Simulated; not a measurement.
**Run report: Cu, geometry relaxation**

The run: geometry relaxation of Cu (1 atom in the cell). Method and program: DFT PBE, scalar-relativistic, plane waves, PAW, no spin polarisation.

The structure was made by swapping elements on the sites of another compound; it need not be a known phase. It belongs to a series of runs on one base structure; here: Sb type (R-3m, No. 166). Figures and captions count atoms from 1; the log counts them from 0 in places.

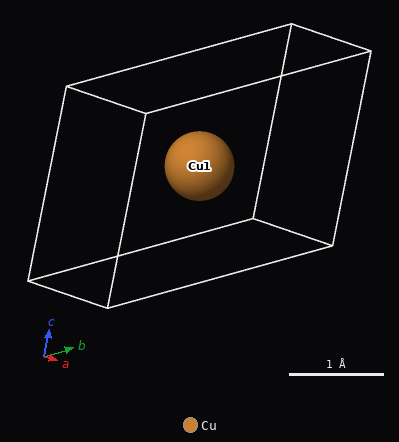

*The structure as given in the input (ball-and-stick view of the cell of the calculation, seen slightly off an axis; atoms are numbered from 1 in the order of the input).*

Near neighbours in the crystal (not all of them lie inside the picture): Cu has 12 Cu at 2.55 to 2.59 Å.

Input file:
```yaml
crystal:
  lattice:
    - [1.2948823094, 0.7476006499, 2.0632100167]
    - [-1.2948823094, 0.7476006499, 2.0632100167]
    - [0.0, -1.4952012998, 2.0632100167]
  atoms:
    - { symbol: Cu, position: [0.5, 0.5, 0.5] }
basis:
  ecutwfc: 420
kpoints:
  mp_grid: { grid: [9, 9, 9] }
hamiltonian:
  xc: pbe
scf:
  occupations: { method: gaussian, width: 0.1 }
  lower_state_search: "off"
output:
  forces: true
  stress: true
  eigenvalues: true
relax:
  adjacent_minimum: "off"
  f_tol: 0.04
  max_steps: 70
  cell: { stress_tol: 0.4 }
```

Machine: 1 thread of an x86-64 CPU, shared host.

Log:
```
Engine: dft, x86_64-unknown-linux-gnu
Pseudopotentials: kind: paw
Pseudopotential: Cu, paw, valence charge 19, recommended cutoff 420 eV (normal), Cu.paw
Functional definition: PBE
  parameter kappa = 0.804
  parameter beta = 0.06672455060314922
  exchange = pbe_x(kappa = kappa, mu = beta*pi^2/3)
  correlation = pbe_c(beta = beta)
Crystal: 1 atoms, lattice volume = 11.984 Å³
Basis set: ecut = 420 eV, 253 PW (Γ), exchange–correlation on 36×36×36 points (8 copies of the dense FFT grid, shifted against one another)
Bands: 14, of which v1, the nominal top of the filled ones, is band 10 counted from 1 (9 counted from 0)
Symmetry: 12 space group operations
Space group: R-3m (ITA 166), of the structure as read, at distance tolerance 2.3e-5 Å
k-points: 85 of 729
Non-local potential: Cu, projectors of the file, l = 0: 3, l = 1: 2, l = 2: 3, l = 3: 1
PAW form: soft (Blöchl's): semilocal exchange-correlation on the pseudo side does not see the compensation charge
PAW one-centre angular grid: Cu, 590 points (default); XC on 64 Gauss nodes
Initial density: superposition of atomic densities (neutral atoms: chi_scale 0, normalization atom), corrected by the library's trained network
Initial wavefunctions: pseudopotential atomic-orbital guess
Functional: x = pbe(κ = 0.804, μ = 0.2195149727645171), c = pbe(β = 0.06672455060314922)
SCF iter   1: F=—  HF=-6625.185039 eV  |F-HF|=—  |Δ(HF+E_count)|=         —  Δρ=1.43e-3  dr2=1.57e-4  ethr=1.77e-3  ⟨swp⟩=5.3  Hψ=5929  notcnv=0
preconditioner: auto → none  [insulator: Δε(μ)=0.213 eV  Ē_g=16.868 eV  σ=0.100 eV  W_gap=0.84  n_scr=0 (ndim 8)  ℏωp=35.6 eV  f_vac=0.000  D(μ)=0.13/eV (n_scr^D=0)  ε∞_Penn≈5.4]
SCF iter   2: F=—  HF=-6625.185137 eV  |F-HF|=—  |Δ(HF+E_count)|=   9.77e-5  Δρ=5.56e-4  dr2=2.11e-5  ethr=8.27e-7  ⟨swp⟩=2.1  Hψ=2435  notcnv=0
SCF iter   3: F=—  HF=-6625.185149 eV  |F-HF|=—  |Δ(HF+E_count)|=   1.23e-5  Δρ=1.46e-4  dr2=1.49e-6  ethr=1.11e-7  ⟨swp⟩=1.6  Hψ=1334  notcnv=0
iter 4 did not close the SCF: its close was put off for the readings that it lacked (scf_convergence_deferred on its scf_iter line)
SCF iter   4: F=-6625.185150 eV  HF=-6625.185150 eV  |F-HF|=3.86e-8  |Δ(HF+E_count)|=   2.67e-7  Δρ=2.13e-5  dr2=2.38e-8  ethr=7.84e-9  ⟨swp⟩=2.2  Hψ=1626  notcnv=0
iter 5 did not close the SCF: its close was put off for the readings that it lacked (scf_convergence_deferred on its scf_iter line)
SCF iter   5: F=-6625.185150 eV  HF=-6625.185150 eV  |F-HF|=6.12e-10  |Δ(HF+E_count)|=  2.31e-10  Δρ=5.00e-6  dr2=9.73e-10  ethr=1.25e-10  ⟨swp⟩=2.1  Hψ=1766  notcnv=0
SCF iter   6: F=-6625.185150 eV  HF=-6625.185150 eV  |F-HF|=1.82e-12  |Δ(HF+E_count)|=  7.51e-10  Δρ=3.62e-7  dr2=2.99e-12  ethr=5.12e-12  ⟨swp⟩=2.5  Hψ=3873  notcnv=0
SCF 1 converged in 6 iterations: F = -6625.185150 eV  dr2 = 2.99e-12
  greatest PAW one-centre occupation: 1.000 electrons in one spin orbital (limit 2), on the Cu atom at site 0 (counted from 0), in its partial waves of l = 0
relax step   1: F+E_penalty+E_count = -6625.18514971 eV  Δ(F+E_penalty+E_count) = +0.000e0 eV  max|allowed force component| = 0.000e0 eV/Å  Δτ_max = 0.0000 Å  P = -0.207 GPa  Ω = 11.984 Å³  (6 SCF iters, dr2 threshold 1.00e-7 eV, accepted)
Crystal: 1 atoms, lattice volume = 11.967 Å³
Basis set: ecut = 420 eV, 259 PW (Γ), exchange–correlation on 36×36×36 points (8 copies of the dense FFT grid, shifted against one another)
Initial density: handed on by an earlier stage of this run
Initial wavefunctions: those handed on with the density
iter 1 solved again at ethr=2.09e-7 eV; its pass at ethr=3.10e-3 eV (dr2=3.97e-5 eV) is discarded
SCF iter   1: F=—  HF=-6625.187015 eV  |F-HF|=—  |Δ(HF+E_count)|=         —  Δρ=6.65e-4  dr2=2.86e-5  ethr=2.09e-7  ⟨swp⟩=3.1  Hψ=8409  notcnv=0
preconditioner: auto → none  [insulator: Δε(μ)=0.261 eV  Ē_g=16.875 eV  σ=0.100 eV  W_gap=0.88  n_scr=0 (ndim 8)  ℏωp=35.6 eV  f_vac=0.000  D(μ)=0.11/eV (n_scr^D=0)  ε∞_Penn≈5.5]
SCF iter   2: F=—  HF=-6625.187010 eV  |F-HF|=—  |Δ(HF+E_count)|=   5.48e-6  Δρ=2.03e-4  dr2=1.99e-6  ethr=1.50e-7  ⟨swp⟩=1.6  Hψ=1435  notcnv=0
SCF iter   3: F=—  HF=-6625.187010 eV  |F-HF|=—  |Δ(HF+E_count)|=   5.09e-8  Δρ=7.54e-5  dr2=3.46e-7  ethr=1.05e-8  ⟨swp⟩=2.1  Hψ=1685  notcnv=0
iter 4 did not close the SCF: its close was put off for the readings that it lacked (scf_convergence_deferred on its scf_iter line)
SCF iter   4: F=-6625.187010 eV  HF=-6625.187010 eV  |F-HF|=1.94e-9  |Δ(HF+E_count)|=   1.25e-8  Δρ=6.85e-6  dr2=2.26e-9  ethr=1.82e-9  ⟨swp⟩=2.1  Hψ=1664  notcnv=0
iter 5 did not close the SCF: its close was put off for the readings that it lacked (scf_convergence_deferred on its scf_iter line)
SCF iter   5: F=-6625.187010 eV  HF=-6625.187010 eV  |F-HF|=7.28e-12  |Δ(HF+E_count)|=   2.21e-9  Δρ=4.00e-7  dr2=3.91e-12  ethr=1.19e-11  ⟨swp⟩=2.2  Hψ=1637  notcnv=0
SCF iter   6: F=-6625.187010 eV  HF=-6625.187010 eV  |F-HF|=0.00e0  |Δ(HF+E_count)|=  8.19e-12  Δρ=3.16e-8  dr2=3.84e-14  ethr=1.00e-12  ⟨swp⟩=1.4  Hψ=2805  notcnv=0
SCF 2 converged in 6 iterations: F = -6625.187010 eV  dr2 = 3.84e-14
relax step   2: F+E_penalty+E_count = -6625.18700971 eV  Δ(F+E_penalty+E_count) = -1.860e-3 eV  max|allowed force component| = 0.000e0 eV/Å  Δτ_max = 0.0000 Å  P = -0.072 GPa  Ω = 11.967 Å³  energy of the carried Pulay correction = +9.422e-6 eV  (6 SCF iters, dr2 threshold 1.00e-7 eV, accepted)
Crystal: 1 atoms, lattice volume = 11.956 Å³
iter 1 solved again at ethr=1.70e-7 eV; its pass at ethr=3.10e-3 eV (dr2=3.24e-5 eV) is discarded
SCF iter   1: F=—  HF=-6625.188020 eV  |F-HF|=—  |Δ(HF+E_count)|=         —  Δρ=7.15e-4  dr2=2.60e-5  ethr=1.70e-7  ⟨swp⟩=2.3  Hψ=8681  notcnv=0
preconditioner: auto → none  [insulator: Δε(μ)=0.336 eV  Ē_g=16.886 eV  σ=0.100 eV  W_gap=0.93  n_scr=0 (ndim 8)  ℏωp=35.6 eV  f_vac=0.000  D(μ)=0.12/eV (n_scr^D=0)  ε∞_Penn≈5.4]
SCF iter   2: F=—  HF=-6625.188016 eV  |F-HF|=—  |Δ(HF+E_count)|=   4.20e-6  Δρ=2.95e-4  dr2=3.88e-6  ethr=1.37e-7  ⟨swp⟩=1.0  Hψ=1195  notcnv=0
SCF iter   3: F=—  HF=-6625.188016 eV  |F-HF|=—  |Δ(HF+E_count)|=   1.51e-7  Δρ=8.25e-5  dr2=4.29e-7  ethr=2.04e-8  ⟨swp⟩=2.2  Hψ=1691  notcnv=0
iter 4 did not close the SCF: its close was put off for the readings that it lacked (scf_convergence_deferred on its scf_iter line)
SCF iter   4: F=-6625.188016 eV  HF=-6625.188016 eV  |F-HF|=1.70e-9  |Δ(HF+E_count)|=   6.92e-8  Δρ=9.38e-6  dr2=3.71e-9  ethr=2.26e-9  ⟨swp⟩=2.1  Hψ=1623  notcnv=0
iter 5 did not close the SCF: its close was put off for the readings that it lacked (scf_convergence_deferred on its scf_iter line)
SCF iter   5: F=-6625.188016 eV  HF=-6625.188016 eV  |F-HF|=1.13e-10  |Δ(HF+E_count)|=   3.24e-9  Δρ=1.21e-6  dr2=8.17e-11  ethr=1.95e-11  ⟨swp⟩=2.0  Hψ=1642  notcnv=0
SCF iter   6: F=-6625.188016 eV  HF=-6625.188016 eV  |F-HF|=1.82e-12  |Δ(HF+E_count)|=  7.28e-12  Δρ=9.73e-8  dr2=3.61e-13  ethr=1.00e-12  ⟨swp⟩=1.4  Hψ=3504  notcnv=0
SCF 3 converged in 6 iterations: F = -6625.188016 eV  dr2 = 3.61e-13
relax step   3: F+E_penalty+E_count = -6625.18801584 eV  Δ(F+E_penalty+E_count) = -1.006e-3 eV  max|allowed force component| = 0.000e0 eV/Å  Δτ_max = 0.0000 Å  P = +0.020 GPa  Ω = 11.956 Å³  energy of the carried Pulay correction = +1.280e-5 eV  (6 SCF iters, dr2 threshold 1.00e-7 eV, accepted)
Initial wavefunctions: pseudopotential atomic-orbital guess (no wavefunctions were taken with the density)
iter 1 solved again at ethr=4.56e-9 eV; its pass at ethr=3.10e-3 eV (dr2=8.67e-7 eV) is discarded
SCF iter   1: F=—  HF=-6625.187880 eV  |F-HF|=—  |Δ(HF+E_count)|=         —  Δρ=5.62e-4  dr2=8.02e-7  ethr=4.56e-9  ⟨swp⟩=3.0  Hψ=9569  notcnv=0
preconditioner: auto → none  [insulator: Δε(μ)=0.336 eV  Ē_g=16.888 eV  σ=0.100 eV  W_gap=0.93  n_scr=0 (ndim 8)  ℏωp=35.6 eV  f_vac=0.000  D(μ)=0.12/eV (n_scr^D=0)  ε∞_Penn≈5.4]
SCF iter   2: F=—  HF=-6625.187961 eV  |F-HF|=—  |Δ(HF+E_count)|=   8.11e-5  Δρ=2.81e-4  dr2=2.04e-7  ethr=4.22e-9  ⟨swp⟩=1.0  Hψ=1190  notcnv=0
SCF iter   3: F=—  HF=-6625.187988 eV  |F-HF|=—  |Δ(HF+E_count)|=   2.71e-5  Δρ=1.27e-5  dr2=9.79e-9  ethr=1.07e-9  ⟨swp⟩=1.0  Hψ=1191  notcnv=0
iter 4 did not close the SCF: its close was put off for the readings that it lacked (scf_convergence_deferred on its scf_iter line)
SCF iter   4: F=-6625.187988 eV  HF=-6625.187988 eV  |F-HF|=9.19e-11  |Δ(HF+E_count)|=   1.16e-9  Δρ=1.50e-6  dr2=1.34e-10  ethr=5.15e-11  ⟨swp⟩=2.3  Hψ=1586  notcnv=0
iter 5 did not close the SCF: its close was put off for the readings that it lacked (scf_convergence_deferred on its scf_iter line)
SCF iter   5: F=-6625.187988 eV  HF=-6625.187988 eV  |F-HF|=8.19e-12  |Δ(HF+E_count)|=  1.35e-10  Δρ=1.70e-7  dr2=7.74e-13  ethr=1.00e-12  ⟨swp⟩=1.1  Hψ=1241  notcnv=0
SCF iter   6: F=-6625.187988 eV  HF=-6625.187988 eV  |F-HF|=9.09e-13  |Δ(HF+E_count)|=  9.09e-12  Δρ=3.05e-8  dr2=6.23e-14  ethr=1.00e-12  ⟨swp⟩=1.9  Hψ=3113  notcnv=0
SCF 4 converged in 6 iterations: F = -6625.187988 eV  dr2 = 6.23e-14
relax step   4: F+E_penalty+E_count = -6625.18798786 eV  Δ(F+E_penalty+E_count) = +2.797e-5 eV  max|allowed force component| = 0.000e0 eV/Å  Δτ_max = 0.0000 Å  P = +0.021 GPa  Ω = 11.956 Å³  stress off target by 6.99e-2 GPa  SCF on the basis re-selected at this cell (its energy is not comparable with the rows above)  (6 SCF iters)
```

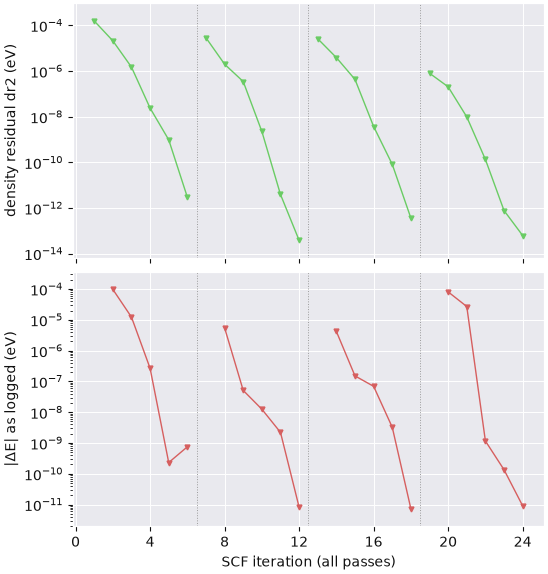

*Convergence of the self-consistent field: density residual dr2 and size of the energy change against the SCF iteration. The dotted lines part the SCF passes of the relaxation: geometry steps, rejected trials and re-solves on a re-selected basis.*

The passes take 6, 6, 6 and 6 iterations.

```
basis re-selected at this cell: Δ(F+E_penalty+E_count) = +2.797e-5 eV, ΔP = +0.001 GPa vs the last step (what re-selecting the basis moved, of the pressure what is left beyond the Pulay correction that the steps carried, after the strain that the cell walked since its last selection, with what the two solves' SCF thresholds leave and, on support functions, any second-order correction that the steps lacked; it is no measure of the basis error at this ecutwfc). This SCF's stress stands 6.99e-2 GPa from its target on what of the cell is left free (relax.cell.stress_tol is 4.00e-1 GPa) and its largest allowed force component is 0.00e0 eV/Å (relax.f_tol is 4.00e-2 eV/Å): within both
SCF converged after 6 iterations
Free energy (F): -6625.187988 eV
Harris-Foulkes:  -6625.187988 eV  (|F-HF|=9.09e-13)
Internal energy: -6625.187402 eV  (E = F + TS)
E sigma→0 (E₀):  -6625.187695 eV
Entropy (-TS):   -0.000586 eV (-0.586 meV/atom)
Fermi energy:    16.607626 eV
--- Per-component energies (eV) ---
  E_band       = -363.577975
  E_kinetic    = 299.833154
  E_local      = -4073.155350  (includes V_loc(G=0)·N_el)
  E_nonlocal   = 389.917951
  E_hartree    = 1793.680759
  E_xc         = -89.488473
  E_vxc        = -115.477923  (∫ρ·V_xc dr)
  E_paw        = -1662.992414  (= ΣΔE_a)
  E_vpaw       = -452.057584  (= ΣTr[D̂ρ^β])
  E_aug_tail   = 0.000244  (compensation charges beyond the density's cutoff)
  E_ewald      = -3282.983273
  E_smearing   = -0.000586  (= −TS)
  E_closure    = -0.000000  (closes the sum)
  Σ components = -6625.187988   (vs F -6625.187988, Δ=0.00e0)
--- Forces (eV/Å), atoms counted from 1 ---
  atom   1  Cu     0.00000000     0.00000000    -0.00000000
  max |Σ_I F_I| component: 1.68e-29 eV/Å
--- Stress (GPa, compression-positive) ---
       -0.002763      -0.000000       0.000000
       -0.000000      -0.002763       0.000000
        0.000000       0.000000       0.069918
  P = ⅓ Tr σ = 0.0215 GPa (0.215 kbar)
--- Band table (eV; the first three rows and the last of 85) ---
  k-point 0: bands = ["-96.0322", "-53.3472", "-53.3472", "-53.3472", "7.1893", "13.5468", "13.5468", "13.5489", "14.3647", "14.3647", "39.0125", "41.4127", "41.4127", "41.4323"]
  k-point 1: bands = ["-96.0307", "-53.3592", "-53.3490", "-53.3490", "7.6324", "13.4585", "13.6232", "13.6253", "14.3392", "14.3392", "35.8353", "39.6322", "40.3881", "40.4030"]
  k-point 2: bands = ["-96.0268", "-53.3896", "-53.3536", "-53.3536", "8.8889", "13.3028", "13.7090", "13.7115", "14.3947", "14.3949", "30.1698", "39.0630", "39.2268", "39.2393"]
  k-point 84: bands = ["-96.0186", "-53.4455", "-53.3713", "-53.3645", "11.7191", "13.3661", "13.6473", "14.0664", "14.8854", "16.7182", "20.4281", "33.7414", "36.5271", "37.4167"]
--- Relaxed structure (3 steps of the walk, 3 accepted, 1 SCFs on fresh bases) ---
  F+E_penalty+E_count = -6625.18798786 eV   max|allowed force component| = 0.000e0 eV/Å   (the final SCF, on the basis selected at the relaxed cell)
  cell:  # Å, volume = 11.9564 Å³
    - [1.283511867761021, 0.7410359223599048, 2.0951224652634037]
    - [-1.283511867761021, 0.7410359223599048, 2.0951224652634037]
    - [2.5454168304306163e-33, -1.4820718447198098, 2.0951224652634037]
  atoms:
    - { symbol: Cu, position: [0.5, 0.5, 0.5] }
```

Summary:

| quantity | value |
| --- | --- |
| outcome | converged |
| space group (tolerance 0.01 Å) | R-3m (166) → Fm-3m (225) |
| electrons treated | 19 |
| free energy | −6625.1880 eV |
| Fermi energy | 16.608 eV |
| gap on the k-point mesh | none (metallic) |
| pressure | 0.02 GPa |
| final volume | 11.96 Å³ |
| largest force (length of the vector) at the end | under 0.001 eV/Å |
| final cell | a = 2.566 Å, b = 2.566 Å, c = 2.566 Å, α = 60.02°, β = 60.02°, γ = 60.02° |
| wall time | 2.6 s |
| peak memory | 0.41 GiB |
